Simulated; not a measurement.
Geometry relaxation, with input and output: CsP3 (part 1 of 2)

- system: CsP3 (P6₃/mmc, 8 atoms in the cell)
- method: DFT PBE, scalar-relativistic, plane waves, PAW, no spin polarisation

The structure was made by swapping elements on the sites of another compound; it need not be a known phase. It belongs to a series of runs on one base structure; here: anti-Na3As type (P6_3/mmc, No. 194). Figures and captions count atoms from 1; the log counts them from 0 in places.

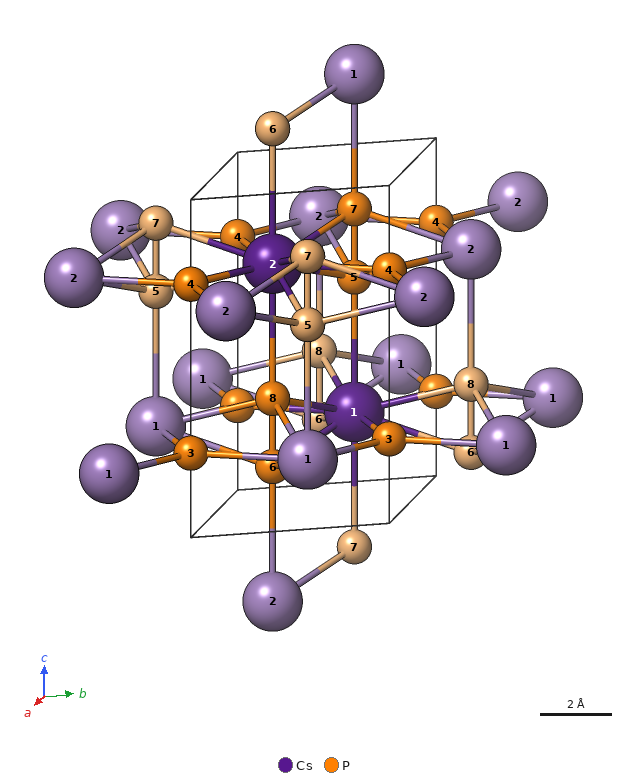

Figure 1. The structure as given in the input (ball-and-stick view of the cell of the calculation, seen slightly off an axis; neighbours outside the cell are drawn fainter; atoms are numbered from 1 in the order of the input).

Input file
```yaml
crystal:
  lattice:
    - [5.8603533506, 0.0, 0.0]
    - [-2.9301766753, 5.0752148768, 0.0]
    - [0.0, 0.0, 9.8152893705]
  atoms:
    - { symbol: Cs, position: [0.3333333333, 0.6666666667, 0.25] }
    - { symbol: Cs, position: [0.6666666667, 0.3333333333, 0.75] }
    - { symbol: P, position: [0.0, 0.0, 0.25] }
    - { symbol: P, position: [0.0, 0.0, 0.75] }
    - { symbol: P, position: [0.3333333333, 0.6666666667, 0.6491677412] }
    - { symbol: P, position: [0.6666666667, 0.3333333333, 0.1491677412] }
    - { symbol: P, position: [0.3333333333, 0.6666666667, 0.8508322588] }
    - { symbol: P, position: [0.6666666667, 0.3333333333, 0.3508322588] }
basis:
  ecutwfc: 420
kpoints:
  mp_grid: { grid: [6, 6, 4] }
hamiltonian:
  xc: pbe
scf:
  occupations: { method: gaussian, width: 0.1 }
output:
  forces: true
  stress: true
  eigenvalues: true
relax:
  adjacent_minimum: "off"
  f_tol: 0.01
  max_steps: 80
  cell: { stress_tol: 0.05 }
```

Hardware: 1 thread of Intel Xeon (Granite Rapids), 192 GiB of memory available, shared host.

Run as:
```bash
dft run input.yaml --threads 1 --pin off --max-ram 2560MiB --backend cpu --events-out ev --progress --plain --runs-dir out
```

What the program printed
```
Engine: dft, x86_64-unknown-linux-gnu
Pseudopotentials: kind: paw
Pseudopotential: Cs, paw, valence charge 9, recommended cutoff 420 eV (normal), Cs.paw
Pseudopotential: P, paw, valence charge 5, recommended cutoff 420 eV (normal), P.paw
Functional definition: PBE
  parameter kappa = 0.804
  parameter beta = 0.06672455060314922
  exchange = pbe_x(kappa = kappa, mu = beta*pi^2/3)
  correlation = pbe_c(beta = beta)
Crystal: 8 atoms, lattice volume = 291.932 Å³
Basis set: ecut = 420 eV, 5697 PW (Γ), exchange–correlation on 80×80×144 points (8 copies of the dense FFT grid, shifted against one another)
Bands: 32, of which v1, the nominal top of the filled ones, is band 24 counted from 1 (23 counted from 0)
Symmetry: 24 space group operations
Space group: P63/mmc (ITA 194), of the structure as read, at distance tolerance 6.6e-5 Å
k-points: 21 of 144
Non-local potential: Cs, projectors of the file, l = 0: 3, l = 1: 2, l = 2: 2, l = 3: 2
Non-local potential: P, projectors of the file, l = 0: 2, l = 1: 2, l = 2: 2
PAW form: soft (Blöchl's): semilocal exchange-correlation on the pseudo side does not see the compensation charge
PAW one-centre angular grid: Cs, 194 points (default); XC on 64 Gauss nodes
PAW one-centre angular grid: P, 110 points (default); XC on 64 Gauss nodes
Initial density: superposition of atomic densities (neutral atoms: chi_scale 0, normalization atom), corrected by the library's trained network
Initial wavefunctions: pseudopotential atomic-orbital guess
Functional: x = pbe(κ = 0.804, μ = 0.2195149727645171), c = pbe(β = 0.06672455060314922)
SCF iter   1: F=—  HF=-15868.830460 eV  |F-HF|=—  |Δ(HF+E_count)|=         —  Δρ=3.34e-3  dr2=1.19e-1  ethr=1.77e-3  ⟨swp⟩=12.6  Hψ=4390  notcnv=0
preconditioner: auto → Kerker (q_TF=auto, 2.019 Å⁻¹)  [metal: Δε(μ)=0.057 eV  Ē_g=7.166 eV  σ=0.100 eV  W_gap=0.30  n_scr=36 (ndim 8)  ℏωp=14.4 eV  f_vac=0.000  D(μ)=6.50/eV (n_scr^D=36)]
SCF iter   2: F=—  HF=-15868.822628 eV  |F-HF|=—  |Δ(HF+E_count)|=   7.83e-3  Δρ=1.57e-3  dr2=2.80e-2  ethr=2.48e-4  ⟨swp⟩=1.5  Hψ=862  notcnv=0
SCF iter   3: F=—  HF=-15868.820725 eV  |F-HF|=—  |Δ(HF+E_count)|=   1.90e-3  Δρ=3.98e-4  dr2=1.28e-3  ethr=5.83e-5  ⟨swp⟩=2.1  Hψ=804  notcnv=0
SCF iter   4: F=—  HF=-15868.820908 eV  |F-HF|=—  |Δ(HF+E_count)|=   1.82e-4  Δρ=1.29e-4  dr2=1.75e-4  ethr=2.67e-6  ⟨swp⟩=2.1  Hψ=1157  notcnv=0
SCF iter   5: F=—  HF=-15868.820967 eV  |F-HF|=—  |Δ(HF+E_count)|=   5.93e-5  Δρ=5.93e-5  dr2=3.59e-5  ethr=3.65e-7  ⟨swp⟩=2.6  Hψ=1120  notcnv=0
SCF iter   6: F=—  HF=-15868.821063 eV  |F-HF|=—  |Δ(HF+E_count)|=   9.60e-5  Δρ=1.34e-5  dr2=1.24e-6  ethr=7.49e-8  ⟨swp⟩=2.2  Hψ=1081  notcnv=0
SCF iter   7: F=—  HF=-15868.821064 eV  |F-HF|=—  |Δ(HF+E_count)|=   1.09e-6  Δρ=4.62e-6  dr2=1.37e-7  ethr=2.59e-9  ⟨swp⟩=2.7  Hψ=1149  notcnv=0
SCF iter   8: F=-15868.821064 eV  HF=-15868.821064 eV  |F-HF|=1.46e-8  |Δ(HF+E_count)|=   1.46e-7  Δρ=1.31e-6  dr2=1.10e-8  ethr=2.08e-10  ⟨swp⟩=12.1  Hψ=3356  notcnv=0
SCF 1 converged in 8 iterations: F = -15868.821064 eV  dr2 = 1.10e-8
  greatest PAW one-centre occupation: 0.928 electrons in one spin orbital (limit 2), on the Cs atom at site 1 (counted from 0), in its partial waves of l = 0
relax step   1: F+E_penalty+E_count = -15868.82106411 eV  Δ(F+E_penalty+E_count) = +0.000e0 eV  max|allowed force component| = 8.525e-3 eV/Å  Δτ_max = 0.0000 Å  P = +0.208 GPa  Ω = 291.932 Å³  (8 SCF iters, dr2 threshold 1.00e-7 eV, accepted)
Crystal: 8 atoms, lattice volume = 294.637 Å³
Basis set: ecut = 420 eV, 5733 PW (Γ), exchange–correlation on 80×80×144 points (8 copies of the dense FFT grid, shifted against one another)
Initial density: handed on by an earlier stage of this run
Initial wavefunctions: those handed on with the density
iter 1 solved again at ethr=3.53e-6 eV; its pass at ethr=3.10e-3 eV (dr2=1.69e-3 eV) is discarded
SCF iter   1: F=—  HF=-15868.824265 eV  |F-HF|=—  |Δ(HF+E_count)|=         —  Δρ=3.81e-4  dr2=1.65e-3  ethr=3.53e-6  ⟨swp⟩=2.1  Hψ=3703  notcnv=0
preconditioner: auto → Kerker (q_TF=auto, 2.016 Å⁻¹)  [metal: Δε(μ)=0.036 eV  Ē_g=7.139 eV  σ=0.100 eV  W_gap=0.20  n_scr=36 (ndim 8)  ℏωp=14.3 eV  f_vac=0.006  D(μ)=7.08/eV (n_scr^D=36)]
SCF iter   2: F=—  HF=-15868.824137 eV  |F-HF|=—  |Δ(HF+E_count)|=   1.27e-4  Δρ=2.21e-4  dr2=5.33e-4  ethr=3.43e-6  ⟨swp⟩=1.0  Hψ=672  notcnv=0
SCF iter   3: F=—  HF=-15868.824068 eV  |F-HF|=—  |Δ(HF+E_count)|=   6.95e-5  Δρ=3.71e-5  dr2=6.93e-6  ethr=1.11e-6  ⟨swp⟩=1.7  Hψ=699  notcnv=0
SCF iter   4: F=—  HF=-15868.824146 eV  |F-HF|=—  |Δ(HF+E_count)|=   7.80e-5  Δρ=1.75e-5  dr2=1.68e-6  ethr=1.44e-8  ⟨swp⟩=3.0  Hψ=1274  notcnv=0
SCF iter   5: F=—  HF=-15868.824146 eV  |F-HF|=—  |Δ(HF+E_count)|=   2.96e-7  Δρ=1.02e-5  dr2=6.05e-7  ethr=3.51e-9  ⟨swp⟩=2.5  Hψ=1181  notcnv=0
SCF iter   6: F=—  HF=-15868.824146 eV  |F-HF|=—  |Δ(HF+E_count)|=   6.39e-8  Δρ=4.44e-6  dr2=1.31e-7  ethr=1.26e-9  ⟨swp⟩=2.7  Hψ=1117  notcnv=0
SCF iter   7: F=-15868.824146 eV  HF=-15868.824146 eV  |F-HF|=2.50e-9  |Δ(HF+E_count)|=   2.08e-8  Δρ=1.59e-6  dr2=1.21e-8  ethr=2.55e-10  ⟨swp⟩=8.3  Hψ=3063  notcnv=0
SCF 2 converged in 7 iterations: F = -15868.824146 eV  dr2 = 1.21e-8
relax step   2: F+E_penalty+E_count = -15868.82414624 eV  Δ(F+E_penalty+E_count) = -3.082e-3 eV  max|allowed force component| = 3.027e-2 eV/Å  Δτ_max = 0.0046 Å  P = +0.141 GPa  Ω = 294.637 Å³  energy of the carried Pulay correction = -1.198e-4 eV  (7 SCF iters, dr2 threshold 1.22e-7 eV, accepted)
Crystal: 8 atoms, lattice volume = 308.271 Å³
Basis set: ecut = 420 eV, 6009 PW (Γ), exchange–correlation on 80×80×144 points (8 copies of the dense FFT grid, shifted against one another)
iter 1 solved again at ethr=9.97e-5 eV; its pass at ethr=3.10e-3 eV (dr2=4.78e-2 eV) is discarded
SCF iter   1: F=—  HF=-15868.835239 eV  |F-HF|=—  |Δ(HF+E_count)|=         —  Δρ=2.05e-3  dr2=4.56e-2  ethr=9.97e-5  ⟨swp⟩=2.0  Hψ=4400  notcnv=0
preconditioner: auto → LDOS  [metal: Δε(μ)=0.058 eV  Ē_g=7.138 eV  σ=0.100 eV  W_gap=0.31  n_scr=36 (ndim 8)  ℏωp=14.0 eV  f_vac=0.033  D(μ)=5.74/eV (n_scr^D=34)  β→1.0]
SCF iter   2: F=—  HF=-15868.830484 eV  |F-HF|=—  |Δ(HF+E_count)|=   4.76e-3  Δρ=1.37e-3  dr2=1.03e-2  ethr=9.51e-5  ⟨swp⟩=2.0  Hψ=738  notcnv=0
SCF iter   3: F=—  HF=-15868.829377 eV  |F-HF|=—  |Δ(HF+E_count)|=   1.11e-3  Δρ=2.99e-4  dr2=9.90e-4  ethr=2.14e-5  ⟨swp⟩=1.3  Hψ=680  notcnv=0
SCF iter   4: F=—  HF=-15868.829362 eV  |F-HF|=—  |Δ(HF+E_count)|=   1.43e-5  Δρ=1.11e-4  dr2=9.99e-5  ethr=2.06e-6  ⟨swp⟩=2.3  Hψ=1079  notcnv=0
SCF iter   5: F=—  HF=-15868.829363 eV  |F-HF|=—  |Δ(HF+E_count)|=   1.10e-6  Δρ=2.84e-5  dr2=3.53e-6  ethr=2.08e-7  ⟨swp⟩=2.2  Hψ=987  notcnv=0
SCF iter   6: F=—  HF=-15868.829434 eV  |F-HF|=—  |Δ(HF+E_count)|=   7.08e-5  Δρ=9.59e-6  dr2=5.08e-7  ethr=7.35e-9  ⟨swp⟩=2.8  Hψ=1219  notcnv=0
SCF iter   7: F=-15868.829434 eV  HF=-15868.829434 eV  |F-HF|=4.87e-9  |Δ(HF+E_count)|=   6.21e-9  Δρ=2.36e-6  dr2=2.26e-8  ethr=1.26e-10  ⟨swp⟩=6.7  Hψ=3714  notcnv=0
SCF 3 converged in 7 iterations: F = -15868.829434 eV  dr2 = 2.26e-8
  greatest PAW one-centre occupation: 0.927 electrons in one spin orbital (limit 2), on the Cs atom at site 1 (counted from 0), in its partial waves of l = 0
relax step   3: F+E_penalty+E_count = -15868.82943412 eV  Δ(F+E_penalty+E_count) = -5.288e-3 eV  max|allowed force component| = 1.865e-1 eV/Å  Δτ_max = 0.0321 Å  P = +0.126 GPa  Ω = 308.271 Å³  energy of the carried Pulay correction = -7.092e-4 eV  (7 SCF iters, dr2 threshold 6.03e-8 eV, accepted)
Crystal: 8 atoms, lattice volume = 310.103 Å³
Basis set: ecut = 420 eV, 6035 PW (Γ), exchange–correlation on 80×80×144 points (8 copies of the dense FFT grid, shifted against one another)
iter 1 solved again at ethr=1.58e-6 eV; its pass at ethr=3.10e-3 eV (dr2=7.58e-4 eV) is discarded
SCF iter   1: F=—  HF=-15868.831493 eV  |F-HF|=—  |Δ(HF+E_count)|=         —  Δρ=5.62e-4  dr2=1.25e-3  ethr=1.58e-6  ⟨swp⟩=3.0  Hψ=4041  notcnv=0
eigensolver tolerance schedule calibrated: the retry pair's looser diagonalisation under-reported the residual by θ = 0.40 (0.12/decade); ethr = c·dr2/N_el runs at the constant in force after the calibration composes with the one it found (an armed cap, an earlier calibration), c = 6.9e-2
preconditioner: auto → LDOS  [metal: Δε(μ)=0.043 eV  Ē_g=7.115 eV  σ=0.100 eV  W_gap=0.24  n_scr=36 (ndim 8)  ℏωp=14.0 eV  f_vac=0.033  D(μ)=6.14/eV (n_scr^D=36)  β→1.0]
SCF iter   2: F=—  HF=-15868.831220 eV  |F-HF|=—  |Δ(HF+E_count)|=   2.73e-4  Δρ=3.13e-4  dr2=6.33e-4  ethr=1.58e-6  ⟨swp⟩=3.0  Hψ=1196  notcnv=0
SCF iter   3: F=—  HF=-15868.831050 eV  |F-HF|=—  |Δ(HF+E_count)|=   1.70e-4  Δρ=4.61e-5  dr2=1.08e-5  ethr=9.12e-7  ⟨swp⟩=2.3  Hψ=1128  notcnv=0
SCF iter   4: F=—  HF=-15868.831047 eV  |F-HF|=—  |Δ(HF+E_count)|=   2.29e-6  Δρ=1.17e-5  dr2=9.94e-7  ethr=1.55e-8  ⟨swp⟩=3.0  Hψ=1288  notcnv=0
SCF iter   5: F=-15868.831047 eV  HF=-15868.831048 eV  |F-HF|=2.40e-8  |Δ(HF+E_count)|=   7.22e-8  Δρ=2.73e-6  dr2=5.03e-8  ethr=1.15e-9  ⟨swp⟩=8.9  Hψ=2902  notcnv=0
SCF 4 converged in 5 iterations: F = -15868.831047 eV  dr2 = 5.03e-8
relax step   4: F+E_penalty+E_count = -15868.83104749 eV  Δ(F+E_penalty+E_count) = -1.613e-3 eV  max|allowed force component| = 9.249e-2 eV/Å  Δτ_max = 0.0001 Å  P = -0.106 GPa  Ω = 310.103 Å³  energy of the carried Pulay correction = -7.879e-4 eV  (5 SCF iters, dr2 threshold 8.00e-7 eV, accepted)
Crystal: 8 atoms, lattice volume = 310.311 Å³
Basis set: ecut = 420 eV, 6059 PW (Γ), exchange–correlation on 80×80×144 points (8 copies of the dense FFT grid, shifted against one another)
iter 1 solved again at ethr=1.22e-6 eV; its pass at ethr=3.10e-3 eV (dr2=5.84e-4 eV) is discarded
SCF iter   1: F=—  HF=-15868.831797 eV  |F-HF|=—  |Δ(HF+E_count)|=         —  Δρ=2.65e-4  dr2=5.37e-4  ethr=1.22e-6  ⟨swp⟩=3.0  Hψ=4006  notcnv=0
preconditioner: auto → LDOS  [metal: Δε(μ)=0.040 eV  Ē_g=7.125 eV  σ=0.100 eV  W_gap=0.23  n_scr=36 (ndim 8)  ℏωp=14.0 eV  f_vac=0.035  D(μ)=6.05/eV (n_scr^D=36)  β→1.0]
SCF iter   2: F=—  HF=-15868.831725 eV  |F-HF|=—  |Δ(HF+E_count)|=   7.22e-5  Δρ=1.27e-4  dr2=6.36e-5  ethr=1.12e-6  ⟨swp⟩=2.8  Hψ=1093  notcnv=0
SCF iter   3: F=—  HF=-15868.831801 eV  |F-HF|=—  |Δ(HF+E_count)|=   7.62e-5  Δρ=4.97e-5  dr2=2.59e-5  ethr=1.32e-7  ⟨swp⟩=2.4  Hψ=1161  notcnv=0
SCF iter   4: F=—  HF=-15868.831799 eV  |F-HF|=—  |Δ(HF+E_count)|=   2.57e-6  Δρ=1.91e-5  dr2=3.30e-6  ethr=5.40e-8  ⟨swp⟩=1.3  Hψ=692  notcnv=0
SCF iter   5: F=-15868.831798 eV  HF=-15868.831798 eV  |F-HF|=1.08e-7  |Δ(HF+E_count)|=   5.11e-7  Δρ=4.14e-6  dr2=1.52e-7  ethr=1.11e-9  ⟨swp⟩=7.5  Hψ=3444  notcnv=0
SCF 5 converged in 5 iterations: F = -15868.831798 eV  dr2 = 1.52e-7
relax step   5: F+E_penalty+E_count = -15868.83179805 eV  Δ(F+E_penalty+E_count) = -7.506e-4 eV  max|allowed force component| = 2.338e-3 eV/Å  Δτ_max = 0.0050 Å  P = -0.005 GPa  Ω = 310.311 Å³  energy of the carried Pulay correction = -7.984e-4 eV  (5 SCF iters, dr2 threshold 5.35e-7 eV, accepted)
Crystal: 8 atoms, lattice volume = 311.011 Å³
Basis set: ecut = 420 eV, 6119 PW (Γ), exchange–correlation on 80×80×144 points (8 copies of the dense FFT grid, shifted against one another)
iter 1 solved again at ethr=4.29e-7 eV; its pass at ethr=3.10e-3 eV (dr2=2.06e-4 eV) is discarded
SCF iter   1: F=—  HF=-15868.831771 eV  |F-HF|=—  |Δ(HF+E_count)|=         —  Δρ=1.52e-4  dr2=2.03e-4  ethr=4.29e-7  ⟨swp⟩=3.0  Hψ=3996  notcnv=0
preconditioner: auto → LDOS  [metal: Δε(μ)=0.039 eV  Ē_g=7.125 eV  σ=0.100 eV  W_gap=0.22  n_scr=36 (ndim 8)  ℏωp=14.0 eV  f_vac=0.038  D(μ)=6.03/eV (n_scr^D=36)  β→1.0]
SCF iter   2: F=—  HF=-15868.831749 eV  |F-HF|=—  |Δ(HF+E_count)|=   2.16e-5  Δρ=8.49e-5  dr2=4.07e-5  ethr=4.24e-7  ⟨swp⟩=3.0  Hψ=1121  notcnv=0
SCF iter   3: F=—  HF=-15868.831763 eV  |F-HF|=—  |Δ(HF+E_count)|=   1.41e-5  Δρ=2.77e-5  dr2=8.07e-6  ethr=8.47e-8  ⟨swp⟩=2.6  Hψ=1077  notcnv=0
SCF iter   4: F=—  HF=-15868.831757 eV  |F-HF|=—  |Δ(HF+E_count)|=   6.13e-6  Δρ=8.17e-6  dr2=6.45e-7  ethr=1.68e-8  ⟨swp⟩=1.9  Hψ=715  notcnv=0
SCF iter   5: F=—  HF=-15868.831830 eV  |F-HF|=—  |Δ(HF+E_count)|=   7.30e-5  Δρ=1.90e-6  dr2=3.20e-8  ethr=1.34e-9  ⟨swp⟩=2.4  Hψ=998  notcnv=0
SCF iter   6: F=—  HF=-15868.831830 eV  |F-HF|=—  |Δ(HF+E_count)|=   2.76e-9  Δρ=4.13e-7  dr2=7.76e-10  ethr=6.66e-11  ⟨swp⟩=2.3  Hψ=1053  notcnv=0
SCF iter   7: F=-15868.831830 eV  HF=-15868.831830 eV  |F-HF|=2.00e-11  |Δ(HF+E_count)|=  4.37e-11  Δρ=9.76e-8  dr2=3.64e-11  ethr=1.00e-12  ⟨swp⟩=8.6  Hψ=3414  notcnv=0
SCF 6 converged in 7 iterations: F = -15868.831830 eV  dr2 = 3.64e-11
relax step   6: F+E_penalty+E_count = -15868.83183034 eV  Δ(F+E_penalty+E_count) = -3.229e-5 eV  max|allowed force component| = 7.325e-3 eV/Å  Δτ_max = 0.0028 Å  P = +0.006 GPa  Ω = 311.011 Å³  energy of the carried Pulay correction = -8.285e-4 eV  (7 SCF iters, accepted)
Initial wavefunctions: pseudopotential atomic-orbital guess (no wavefunctions were taken with the density)
iter 1 solved again at ethr=1.06e-6 eV; its pass at ethr=3.10e-3 eV (dr2=5.06e-4 eV) is discarded
SCF iter   1: F=—  HF=-15868.833525 eV  |F-HF|=—  |Δ(HF+E_count)|=         —  Δρ=4.32e-5  dr2=5.49e-7  ethr=1.06e-6  ⟨swp⟩=4.4  Hψ=6401  notcnv=0
eigensolver tolerance schedule: the retry pair's looser diagonalisation over-reported the residual by 921.38 of it (diagonalisation noise at 0.46 of the residual, at the tolerance the schedule requests for it); recorded, not acted on — ethr = c·dr2/N_el stays at c = 1.0e-1
preconditioner: auto → LDOS  [metal: Δε(μ)=0.039 eV  Ē_g=7.126 eV  σ=0.100 eV  W_gap=0.22  n_scr=36 (ndim 8)  ℏωp=14.0 eV  f_vac=0.038  D(μ)=6.06/eV (n_scr^D=36)  β→1.0]
SCF iter   2: F=—  HF=-15868.833627 eV  |F-HF|=—  |Δ(HF+E_count)|=   1.02e-4  Δρ=2.59e-6  dr2=1.34e-8  ethr=1.14e-9  ⟨swp⟩=3.2  Hψ=1502  notcnv=0
SCF iter   3: F=—  HF=-15868.833627 eV  |F-HF|=—  |Δ(HF+E_count)|=   2.98e-8  Δρ=9.56e-7  dr2=5.01e-9  ethr=2.78e-11  ⟨swp⟩=3.2  Hψ=1429  notcnv=0
SCF iter   4: F=—  HF=-15868.833627 eV  |F-HF|=—  |Δ(HF+E_count)|=   1.49e-9  Δρ=1.93e-7  dr2=1.81e-10  ethr=1.04e-11  ⟨swp⟩=2.2  Hψ=1117  notcnv=0
SCF iter   5: F=-15868.833627 eV  HF=-15868.833627 eV  |F-HF|=1.82e-12  |Δ(HF+E_count)|=  1.16e-10  Δρ=3.55e-8  dr2=3.10e-12  ethr=1.00e-12  ⟨swp⟩=10.4  Hψ=3268  notcnv=0
SCF 7 converged in 5 iterations: F = -15868.833627 eV  dr2 = 3.10e-12
relax step   7: F+E_penalty+E_count = -15868.83362697 eV  Δ(F+E_penalty+E_count) = -1.797e-3 eV  max|allowed force component| = 7.608e-3 eV/Å  Δτ_max = 0.0000 Å  P = +0.021 GPa  Ω = 311.011 Å³  stress off target by 4.49e-2 GPa  SCF on the basis re-selected at this cell (its energy is not comparable with the rows above)  (5 SCF iters)
```

The PBE cell relaxation behind this (8 atoms in its input) took 58 s of wall time on one thread of Intel Xeon 6975P-C (Granite Rapids). The machine was shared with other jobs. The program was a development build.
